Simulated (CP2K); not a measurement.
# C2H9BN− (SMILES [BH3-]NCC), step by step

We compute a geometry optimisation (GFN2-xTB), then the harmonic vibrations of C2H9BN−. 

The results are computed with CP2K 2026.2.

1 further run of the same task is left out (set aside as unsound or not needed).

## (1) The molecule

C2H9BN−: 13 atoms, total charge -1, spin state singlet. SMILES: `[BH3-]NCC`. All atoms were displaced at random from a relaxed shape. The run starts from this shape.

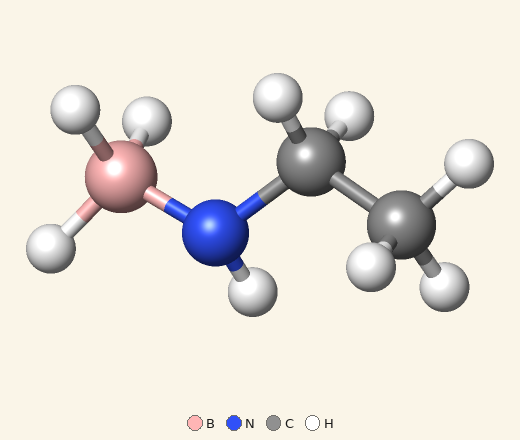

Viewed from a chosen angle; boron pink, nitrogen blue, carbon grey, hydrogen white.

## (2) A structure relaxation at GFN2-xTB (run 1)

Input file qs.inp:

```
&GLOBAL
   PROJECT qs
   RUN_TYPE GEO_OPT
   PRINT_LEVEL LOW
&END GLOBAL

&FORCE_EVAL
   METHOD QS
   &DFT
      CHARGE -1
      ! Quickstep
      &QS
         METHOD XTB
         EPS_DEFAULT 1.0E-10
         &XTB
            GFN_TYPE TBLITE
            &TBLITE
               METHOD GFN2
            &END TBLITE
            CHECK_ATOMIC_CHARGES F
         &END XTB
      &END QS
      &POISSON
         PERIODIC NONE
         POISSON_SOLVER ANALYTIC
      &END POISSON
      ! SCF settings
      &SCF
         SCF_GUESS ATOMIC
         EPS_SCF 1.0E-07
         MAX_SCF 150
         ADDED_MOS 4
         &DIAGONALIZATION
            ALGORITHM STANDARD
         &END DIAGONALIZATION
         &MIXING
            METHOD DIRECT_P_MIXING
            ALPHA 0.4
         &END MIXING
      &END SCF
      ! extra output
      &PRINT
         &MOMENTS
            PERIODIC F
            REFERENCE COM
            MAX_MOMENT 1
         &END MOMENTS
         &MULLIKEN OFF
         &END MULLIKEN
         &HIRSHFELD OFF
         &END HIRSHFELD
      &END PRINT
   &END DFT
   &SUBSYS
      ! vacuum box
      &CELL
         ABC 13.2 14.9 12.7
         PERIODIC NONE
      &END CELL
      &COORD
         UNIT bohr
         B     -1.4968955     3.3916086     0.0887491
         N     -1.0236760     0.7689522     0.8859697
         C      0.8878047    -0.7000661    -0.5900292
         C      1.3872026    -3.3238166     0.4583247
         H     -2.0283564     3.5881080    -2.0955816
         H      0.5526372     4.7104995     0.4268154
         H     -3.1760211     4.2955024     1.4812070
         H     -2.6261505    -0.3668525     0.7856669
         H      2.6351362     0.3881176    -0.5487236
         H      0.3333156    -0.8570021    -2.6759826
         H      2.8696720    -4.2610301    -0.7735821
         H     -0.3742244    -4.5822230     0.2474710
         H      1.9141300    -3.2787485     2.3423288
      &END COORD
      &TOPOLOGY
         &CENTER_COORDINATES
         &END CENTER_COORDINATES
      &END TOPOLOGY
   &END SUBSYS
&END FORCE_EVAL

&MOTION
   &GEO_OPT
      OPTIMIZER BFGS
      MAX_ITER 100
      MAX_FORCE 1.0E-04
      RMS_FORCE 6.7E-05
   &END GEO_OPT
   ! extra output
   &PRINT
      &TRAJECTORY
         &EACH
            GEO_OPT 1
         &END EACH
      &END TRAJECTORY
      &FORCES ON
         &EACH
            GEO_OPT 1
         &END EACH
      &END FORCES
      &RESTART OFF
      &END RESTART
      &RESTART_HISTORY OFF
      &END RESTART_HISTORY
   &END PRINT
&END MOTION
```

Started as:

```console
$ OMP_NUM_THREADS=1 cp2k.psmp -i qs.inp > qs.out 2>&1
```

What it wrote:

```text
CP2K| version string:                                       CP2K version 2026.2
[...]
 GLOBAL| Method name                                                        CP2K
[...]
 GLOBAL| Run type                                                        GEO_OPT
[...]
                             - Atoms:                                         13
[...]
                             - Spherical basis functions:                     25
[...]
 Number of electrons:                                                         26
[...]
  *** SCF run converged in    13 steps ***
[...]
 ENERGY| Total FORCE_EVAL ( QS ) energy [hartree]            -13.200096799470913
[...]
 OPT| Step number                                                              0
[...]
 OPT| Total energy [hartree]                                      -13.2000967995
[...]
 OPT| Step number                                                             12
[...]
 OPT| Total energy [hartree]                                      -13.2134780070
[...]
 OPT| Step number                                                             13
[...]
 OPT| Total energy [hartree]                                      -13.2134784344
[...]
 ***                    GEOMETRY OPTIMIZATION COMPLETED                      ***
[...]
  *** SCF run converged in     1 steps ***
[...]
  Fermi energy:                                                 0.22610937591244
[...]
 TB_DIPOLE| Moment [Debye]          2.74139275      -7.07430483       0.41081064
 TB_DIPOLE| Derivative [a.u.]       0.00000000       0.00000000       0.00000000
 ENERGY| Total FORCE_EVAL ( QS ) energy [hartree]            -13.213478434398318
[...]
```

Wall time 1.4 s (1 thread of AMD EPYC 7B13 (Zen 3), shared host); peak memory 0.19 GiB.

Step by step:

```csv
step,energy from the first frame kept (eV),largest force (eV/Å)
1,0.0000,1.4187
2,-0.0732,0.7405
3,-0.0938,0.1926
4,-0.0960,0.1268
5,-0.0966,0.0263
6,-0.0967,0.0264
7,-0.0969,0.0233
8,-0.0970,0.0280
9,-0.0971,0.0246
10,-0.0972,0.0255
11,-0.0972,0.0177
12,-0.0973,0.0100
13,-0.0973,0.0050
14,-0.0973,0.0050
```

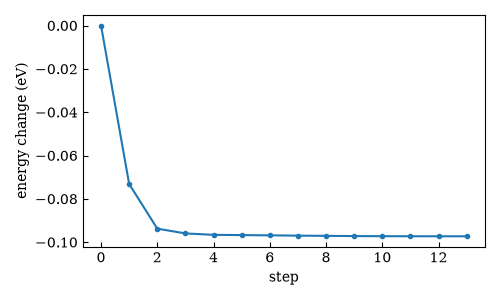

Energy along the run.

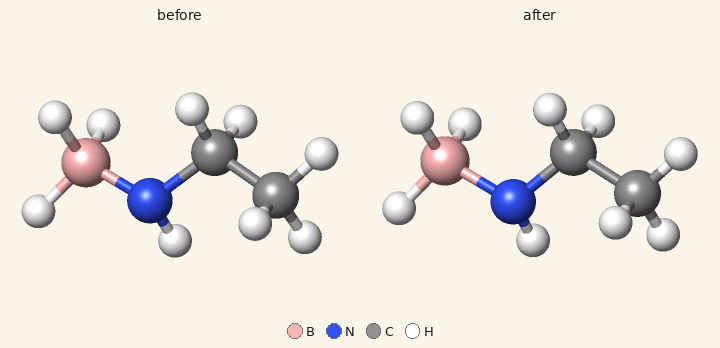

Before and after, at one scale.

After the run. Bond lengths: B1–N2 1.560 Å, N2–C3 1.430 Å, C3–C4 1.538 Å, B1–H5 1.247 Å, B1–H6 1.223 Å, B1–H7 1.223 Å, N2–H8 1.019 Å, C3–H9 1.097 Å, C3–H10 1.120 Å, C4–H11 1.092 Å, C4–H12 1.090 Å, C4–H13 1.088 Å. Some angles: B1–N2–C3 113.7°, N2–C3–C4 112.4°, B1–N2–H8 108.2°, C3–N2–H8 108.5°, N2–B1–H5 111.0°, N2–B1–H6 109.0°, N2–B1–H7 108.3°, N2–C3–H9 107.1°, N2–C3–H10 114.2°, C4–C3–H9 108.9°.

## (3) The harmonic vibrations at GFN2-xTB (run 2)

Input file run.inp:

```
&GLOBAL
  PROJECT run
  RUN_TYPE VIBRATIONAL_ANALYSIS
  PRINT_LEVEL LOW
&END

&FORCE_EVAL
  METHOD QUICKSTEP
  &DFT
    CHARGE -1
    &QS
      METHOD XTB
      EPS_DEFAULT 1.0E-10
      &XTB
        GFN_TYPE TBLITE
        &TBLITE
          METHOD GFN2
        &END
        CHECK_ATOMIC_CHARGES F
      &END
    &END
    &POISSON
      PERIODIC NONE
      POISSON_SOLVER ANALYTIC
    &END
    &SCF
      SCF_GUESS ATOMIC
      EPS_SCF 1.0E-08
      MAX_SCF 150
      ADDED_MOS 4
      &DIAGONALIZATION
        ALGORITHM STANDARD
      &END
      &MIXING
        METHOD DIRECT_P_MIXING
        ALPHA 0.4
      &END
    &END
    &PRINT
      &MOMENTS
        PERIODIC F
        REFERENCE COM
        MAX_MOMENT 1
      &END
      &MULLIKEN OFF
      &END
      &HIRSHFELD OFF
      &END
    &END
  &END
  &SUBSYS
    &CELL
      ABC 13.2 14.8 12.6
      PERIODIC NONE
    &END
    &COORD
      UNIT bohr
      B     11.1928119    17.4399630    12.2810334
      N     11.6415142    14.6438770    13.0983154
      C     13.4651717    13.3500647    11.5813075
      C     13.9931668    10.6568402    12.5367133
      H     10.5605247    17.5663063    10.0153463
      H     13.1485764    18.6358724    12.5813052
      H      9.5019776    18.3167544    13.5892284
      H      9.9659507    13.7039140    12.9724917
      H     15.2198618    14.4500100    11.6666834
      H     12.9506446    13.2142406     9.5331996
      H     15.4845198     9.7567051    11.4313369
      H     12.2908543     9.5034875    12.4014713
      H     14.5687510    10.7211476    14.5098671
    &END
    &TOPOLOGY
      &CENTER_COORDINATES
      &END
    &END
  &END
&END

&VIBRATIONAL_ANALYSIS
  DX 0.01
  INTENSITIES T
  NPROC_REP 1
  &PRINT
    &PROGRAM_RUN_INFO ON
    &END
  &END
&END
```

Started as:

```console
$ OMP_NUM_THREADS=1 cp2k.psmp -i run.inp > run.out 2>&1
```

What it wrote:

```text
CP2K| version string:                                       CP2K version 2026.2
[...]
 GLOBAL| Method name                                                        CP2K
[...]
 GLOBAL| Run type                                           VIBRATIONAL_ANALYSIS
[...]
                             - Atoms:                                         13
[...]
                             - Spherical basis functions:                     25
[...]
  Dipole moment [Debye]
    X=   -0.01350475 Y=   -0.03270310 Z=   -0.00321332     Total=     0.03552741
 VIB| REPLICA Nr.    1- Energy and Forces for particle:    6  coordinate: Z - DZ
[...]
 VIB|Frequency (cm^-1)  1.0972802555E+02    1.8273782470E+02    2.2516437735E+02
 VIB|IR int (KM/Mole)   6.2925950077E+00    4.5765793120E-01    2.2955229729E+00
[...]
 VIB|Frequency (cm^-1)  2.5853335319E+03    2.9086126733E+03    2.9645111211E+03
 VIB|IR int (KM/Mole)   2.6015848429E+02    8.8883061244E+01    1.3273025017E+02
[...]
 VIB|Frequency (cm^-1)  2.9894650706E+03    3.0192587622E+03    3.2970508903E+03
 VIB|IR int (KM/Mole)   9.0309273774E+01    5.9784411573E+01    9.8820659004E+01
[...]
```

Wall time 3.6 s (1 thread of AMD EPYC 7B13 (Zen 3), shared host); peak memory 0.2 GiB.

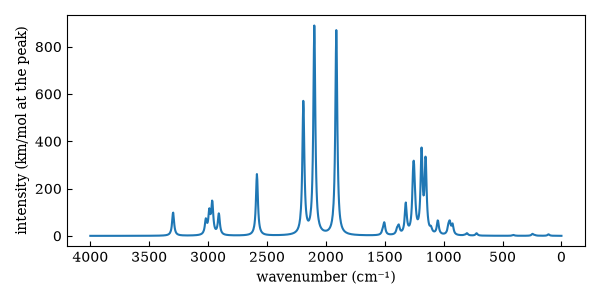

Harmonic infrared spectrum, unscaled, lines broadened by 10 cm⁻¹.

## (4) Summary of results

| quantity | value |
| --- | --- |
| run 1, GFN2-xTB: total energy at the end | -13.21348 Eh |
| run 2, GFN2-xTB: lowest harmonic wavenumber | 110 cm⁻¹ |
| run 2, GFN2-xTB: highest harmonic wavenumber | 3297 cm⁻¹ |
| run 2, GFN2-xTB: zero-point energy | 282.2 kJ/mol |

The optimisation (run 1, GFN2-xTB) took 13 steps and changed the energy by -0.364 eV. All 33 modes (run 2, GFN2-xTB) are real, so the shape is a minimum at this level.
